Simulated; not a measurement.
## A failed many-body run on Te3As2 (quintuple layer)

Aim: the G0W0 gap of Te3As2 (quintuple layer). The first input has a fault.

Program: an electronic-structure code. Level of theory: G0W0 on PBE, plane waves, PAW; PAW set soft_1. Results are calculated unless marked as measured.

### Step 1. Set-up

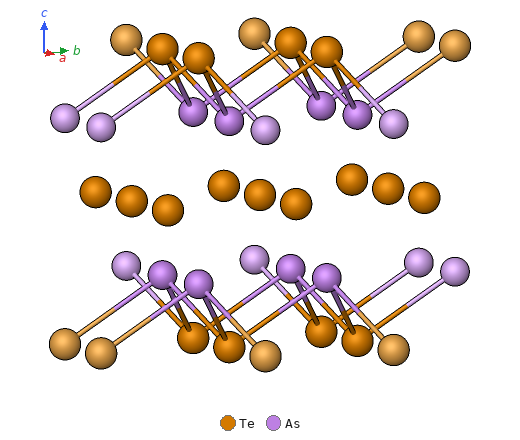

The starting structure, seen from the side, with the c axis up (tellurium orange, arsenic purple). 2×2×1 cells are drawn. Some periodic images of atoms are drawn too.

The cell holds 5 atoms: 3 Te and 2 As. Its edges and angles: a = 4.068 Å, b = 4.068 Å, c = 37.100 Å, α = 90.0°, β = 90.0°, γ = 120.0°. Vacuum lies along c.

The structure was relaxed with PBE. The runs that relaxed it are not among those shown. Spin-orbit coupling is left out unless a step names it. The Coulomb interaction is cut off across the vacuum.

### Step 2. First try

input.yaml

```yaml
crystal:
  lattice:
    - [4.0679918065, 0.0, 0.0]
    - [-2.0339959032, 3.5229842468, 0.0]
    - [0.0, 0.0, 37.1]
  atoms:
    - { symbol: Te, position: [0.0, 0.0, 0.5] }
    - { symbol: As, position: [0.3333333333, 0.6666666667, 0.5501909022] }
    - { symbol: As, position: [0.6666666667, 0.3333333333, 0.4498090978] }
    - { symbol: Te, position: [0.6666666667, 0.3333333333, 0.5934760859] }
    - { symbol: Te, position: [0.3333333333, 0.6666666667, 0.4065239141] }
  periodic: [true, true, false]
kpoints:
  mp_grid: { grid: [3, 3, 1] }
hamiltonian:
  xc: pbe
  pseudopotentials: { kind: paw, paw: { folder: soft_1 } }
scf:
  occupations: { method: fixed }
gw:
  n_empty_bands: 2
  ecut_chi: 80
  qp_bands: [v2, c2]
  qp_kpoints: band_edges
  screening: { model: contour_deformation }
```

On the command line:

```bash
dft run input.yaml --threads 4 --pin off --max-ram 17510MiB --backend cpu --events-out ev --progress --plain --runs-dir out
```

Numbers of over 12 decimals in the logs are rounded to 6 here.

Log:

```text
Engine: dft, aarch64-unknown-linux-gnu
Pseudopotentials: kind: paw
Pseudopotential: Te, paw, valence charge 16, recommended cutoff 420 eV (normal), soft_1/Te.paw
Pseudopotential: As, paw, valence charge 15, recommended cutoff 420 eV (normal), soft_1/As.paw
Functional definition: PBE
  parameter kappa = 0.804
  parameter beta = 0.066725
  exchange = pbe_x(kappa = kappa, mu = beta*pi^2/3)
  correlation = pbe_c(beta = beta)
Crystal: 5 atoms, lattice volume = 531.698 Å³
Basis set: ecut = 420 eV, 10407 PW (Γ)
Bands: 47, of which v1, the nominal top of the filled ones, is band 39 counted from 1 (38 counted from 0)
Symmetry: 12 space group operations
Space group: P-3m1 (ITA 164), of the structure as read, at distance tolerance 8.1e-5 Å
k-points: 3 of 9
Non-local potential: Te, projectors of the file, l = 0: 2, l = 1: 2, l = 2: 2, l = 3: 1
Non-local potential: As, projectors of the file, l = 0: 2, l = 1: 2, l = 2: 3, l = 3: 1
PAW form: soft (Blöchl's): semilocal exchange-correlation on the pseudo side does not see the compensation charge
PAW one-centre angular grid: Te, 590 points (default); XC on 64 Gauss nodes
PAW one-centre angular grid: As, 590 points (default); XC on 64 Gauss nodes
Initial density: superposition of atomic densities (neutral atoms: chi_scale 0, normalization atom)
Initial wavefunctions: pseudopotential atomic-orbital guess
Functional: x = pbe(κ = 0.804, μ = 0.219515), c = pbe(β = 0.066725)
iter 1 solved again at ethr=4.97e-4 eV; its pass at ethr=3.10e-3 eV (dr2=3.88e-1 eV) is discarded
SCF iter   1: F=—  HF=-30652.566533 eV  |F-HF|=—  |Δ(HF+E_count)|=         —  Δρ=7.66e-3  dr2=3.98e-1  ethr=4.97e-4  ⟨swp⟩=2.0  Hψ=723  notcnv=0  defer=16
preconditioner: auto → Resta (q_TF=auto, 1.981 Å⁻¹)  ε∞=1.9  [insulator: Δε(μ)=1.242 eV  Ē_g=8.847 eV  n_scr=88 (ndim 8)  ℏωp=8.5 eV  f_vac=0.707  ε∞_Penn≈1.9  vacuum switching on, ρ_ref=5.7e-3 e/Å³]
SCF iter   2: F=—  HF=-30652.578744 eV  |F-HF|=—  |Δ(HF+E_count)|=   1.22e-2  Δρ=4.63e-3  dr2=4.72e-1  ethr=4.97e-4  ⟨swp⟩=3.3  Hψ=193  notcnv=0  defer=16
SCF iter   3: F=—  HF=-30652.576673 eV  |F-HF|=—  |Δ(HF+E_count)|=   2.07e-3  Δρ=3.61e-3  dr2=4.19e-1  ethr=4.97e-4  ⟨swp⟩=4.0  Hψ=205  notcnv=0  defer=16
SCF iter   4: F=—  HF=-30652.542948 eV  |F-HF|=—  |Δ(HF+E_count)|=   3.37e-2  Δρ=9.17e-4  dr2=2.84e-3  ethr=4.97e-4  ⟨swp⟩=3.0  Hψ=202  notcnv=0  defer=16
SCF iter   5: F=—  HF=-30652.543550 eV  |F-HF|=—  |Δ(HF+E_count)|=   6.02e-4  Δρ=2.53e-4  dr2=2.39e-4  ethr=3.64e-6  ⟨swp⟩=4.0  Hψ=277  notcnv=0  defer=17
SCF iter   6: F=—  HF=-30652.543629 eV  |F-HF|=—  |Δ(HF+E_count)|=   7.89e-5  Δρ=4.31e-5  dr2=1.63e-5  ethr=3.06e-7  ⟨swp⟩=4.0  Hψ=300  notcnv=0  defer=16
SCF iter   7: F=—  HF=-30652.543631 eV  |F-HF|=—  |Δ(HF+E_count)|=   1.78e-6  Δρ=1.60e-5  dr2=2.30e-6  ethr=2.09e-8  ⟨swp⟩=3.7  Hψ=284  notcnv=0  defer=16
SCF iter   8: F=—  HF=-30652.543632 eV  |F-HF|=—  |Δ(HF+E_count)|=   1.41e-6  Δρ=4.10e-6  dr2=1.07e-7  ethr=2.95e-9  ⟨swp⟩=4.0  Hψ=292  notcnv=0  defer=17
SCF iter   9: F=-30652.543632 eV  HF=-30652.543632 eV  |F-HF|=2.42e-9  |Δ(HF+E_count)|=   6.43e-8  Δρ=9.36e-7  dr2=6.55e-9  ethr=1.28e-10  ⟨swp⟩=21.0  Hψ=793  notcnv=0
SCF 1 converged in 9 iterations: F = -30652.543632 eV  dr2 = 6.55e-9
[...]
NSCF: frozen V_eff on 3 k-points
SCF converged after 9 iterations
Free energy (F): -30652.543632 eV
Harris-Foulkes:  -30652.543632 eV  (|F-HF|=2.42e-9)
Internal energy: -30652.543632 eV  (E = F + TS)
E sigma→0 (E₀):  -30652.543632 eV
Fermi energy:    -5.286126 eV
--- Per-component energies (eV) ---
  E_band       = -2349.319898
  E_kinetic    = 704.342823
  E_local      = -252295.206430  (includes V_loc(G=0)·N_el)
  E_nonlocal   = -589.092229
  E_hartree    = 125845.102574
  E_xc         = -505.475491
  E_vxc        = -449.436776  (∫ρ·V_xc dr)
  E_paw        = -18038.936680  (= ΣΔE_a)
  E_vpaw       = -1410.114163  (= ΣTr[D̂ρ^β])
  E_aug_tail   = 0.000256  (compensation charges beyond the density's cutoff)
  E_ewald      = 114226.721545
  E_smearing   = -0.000000  (= −TS)
  E_closure    = 0.000000  (closes the sum)
  Σ components = -30652.543632   (vs F -30652.543632, Δ=0.00e0)
--- Band table (eV) ---
  k-point 0: bands = [... 35 lower, -6.1136, -5.6243, -5.2861, -5.2861, -4.1127, -3.8183, -3.8183, -2.6313, ... 4 higher]
  k-point 1: bands = [... 35 lower, -7.0972, -6.1573, -5.5852, -5.4130, -3.6518, -3.1438, -3.0002, -1.7238, ... 4 higher]
  k-point 2: bands = [... 35 lower, -7.8842, -6.4053, -5.4843, -5.4843, -3.3791, -2.7575, -2.7575, -1.3819, ... 4 higher]
Error: G₀W₀ refused: the quasiparticle rows reach c2, inside the degenerate multiplet of c2 to c3 at k-index 0, which gw.n_empty_bands = 2 cuts: a row's own level would stand in its own sum at a weight under one; raise gw.n_empty_bands to 3 or more, or end gw.qp_bands at c1 or below
```

It took 2.9 s on 4 threads of Arm Neoverse V2, shared host; peak memory 0.68 GiB.

Q: What is the fault?

The self-consistent loop converged; the step after it was not made. The program's words: G₀W₀ refused: the quasiparticle rows reach c2, inside the degenerate multiplet of c2 to c3 at k-index 0, which gw.n_empty_bands = 2 cuts: a row's own level would stand in its own sum at a weight under one; raise gw.n_empty_bands to 3 or more, or end gw.qp_bands at c1 or below

The fault: two empty bands. The screening and the self-energy are sums over empty states, and two bands hold almost none of them; where the cut also splits a degenerate level, the program refuses for that.

### Step 3. A better input

G0W0 replaces the xc potential by the self-energy, built once from these orbitals. Only a window of levels is corrected, while the sums run over the empty bands that the input names. This step takes PAW set soft_1 files.

input.yaml: that of step 2 with these lines changed.

```diff
@@ -20,4 +20,4 @@
 gw:
-  n_empty_bands: 2
-  ecut_chi: 80
+  n_empty_bands: 294
+  ecut_chi: 39.0
   qp_bands: [v2, c2]
```

Log:

```text
[...]
Crystal: 5 atoms, lattice volume = 531.698 Å³
Basis set: ecut = 420 eV, 10407 PW (Γ)
Bands: 47, of which v1, the nominal top of the filled ones, is band 39 counted from 1 (38 counted from 0)
[... 1 set-up line as in the run before ...]
[...]
k-points: 3 of 9
[...]
SCF iter   9: F=-30652.543632 eV  HF=-30652.543632 eV  |F-HF|=2.42e-9  |Δ(HF+E_count)|=   6.43e-8  Δρ=9.36e-7  dr2=6.55e-9  ethr=1.28e-10  ⟨swp⟩=21.0  Hψ=793  notcnv=0
SCF 1 converged in 9 iterations: F = -30652.543632 eV  dr2 = 6.55e-9
[...]
NSCF: frozen V_eff on 3 k-points
G₀W₀ screening: q 1/3
[... further progress lines ...]
[...]
SCF converged after 9 iterations
Free energy (F): -30652.543632 eV
[...]
Internal energy: -30652.543632 eV  (E = F + TS)
E sigma→0 (E₀):  -30652.543632 eV
Fermi energy:    -5.286126 eV
[...]
--- Band table (eV) ---
[...]
ik  band        ε_KS         Σx   Σc(E_QP)       V_xc       Z   E_QP_lin       E_QP  E_QP is
     0    38     -5.2861   -15.1239     1.4270   -13.9946  0.7006    -4.9915    -4.9884  root
     0    39     -5.2861   -15.1239     1.4270   -13.9946  0.7006    -4.9915    -4.9884  root
     0    40     -4.1127   -10.3646    -3.1898   -13.8662  0.7124    -3.7969    -3.8008  root
     0    41     -3.8183   -11.0542    -2.5456   -13.8201  0.7009    -3.5962    -3.5980  root
     1    38     -5.5852   -13.9845     1.0443   -13.2717  0.6992    -5.2576    -5.2537  root
     1    39     -5.4130   -15.0999     1.5114   -13.8830  0.6982    -5.1215    -5.1184  root
     1    40     -3.6518   -10.1434    -2.9947   -13.3327  0.7085    -3.4558    -3.4573  root
     1    41     -3.1438   -10.9355    -2.8428   -14.0357  0.6964    -2.8835    -2.8865  root
     2    38     -5.4843   -14.5131     1.2983   -13.5474  0.6994    -5.1556    -5.1516  root
     2    39     -5.4843   -14.5131     1.2983   -13.5474  0.6994    -5.1556    -5.1516  root
     2    40     -3.3791    -9.7437    -3.0314   -12.9481  0.7053    -3.2049    -3.2061  root
     2    41     -2.7575   -10.4969    -3.0486   -13.7725  0.6945    -2.5277    -2.5305  root
```

It took 28 s on 4 threads; peak memory 1.9 GiB.

This step gave:

```yaml
bands_summed: 333
plane_waves_in_the_screening_matrix: 277
q_points_in_the_mesh: 9
g0w0_gap_on_the_mesh: 1.188 eV
k_of_the_valence_top: 0, 0, 0
k_of_the_conduction_bottom: 0, 0, 0
starting_gap_on_the_mesh: 1.173 eV
z_at_the_valence_top: 0.7006
z_at_the_conduction_bottom: 0.7124
least_direct_g0w0_gap_on_the_computed_points: 1.188 eV
```

The gap on the mesh goes from 1.17 eV to 1.19 eV, a correction of +0.01 eV. Between the two edge states, bare exchange in place of the xc potential would open the gap by 4.63 eV, and correlation takes back 4.62 eV.

### Step 4. Summary of results

```json
{
  "first try": "the many-body step was refused after 2.9 s",
  "better run": "G0W0 gap on the mesh 1.19 eV (3×3×1 mesh, 294 empty bands, screening to 39 eV, PAW set soft_1 files)"
}
```

In words: The second run differs in: empty bands and screening cutoff (eV). Bands and cutoff are finite, so the gap is not at the basis limit. The miss can reach some tenths of an eV and take either sign; the mesh is an error of its own. Mesh or cutoff lie under what a gap needs, so these runs test behaviour and cost; their gaps are not to be quoted. The mesh in the plane is coarse for a sheet; gap and any exciton binding can still move on denser ones. The many-body steps are scalar-relativistic: spin-orbit coupling is not in them.

[Paths, hosts, dates, memory and timing lines, banners, echoed tables and standing remarks are left out of the program output.]

[Logs are printed without paths, hosts, clocks, repeated set-up lines and the standing remarks that a program may print on its own settings, such as how far it seeks lower states.]

[Runs of the session that timed out or met a known fault of the program may be left out.]

[Cells called generated may have been cut or substituted from an entry of the Crystallography Open Database or the Materials Project.]

[Hosts, paths, dates, database ids (printed as entryN), source tags and the programs' standing remarks are cut or masked in the printed files.]
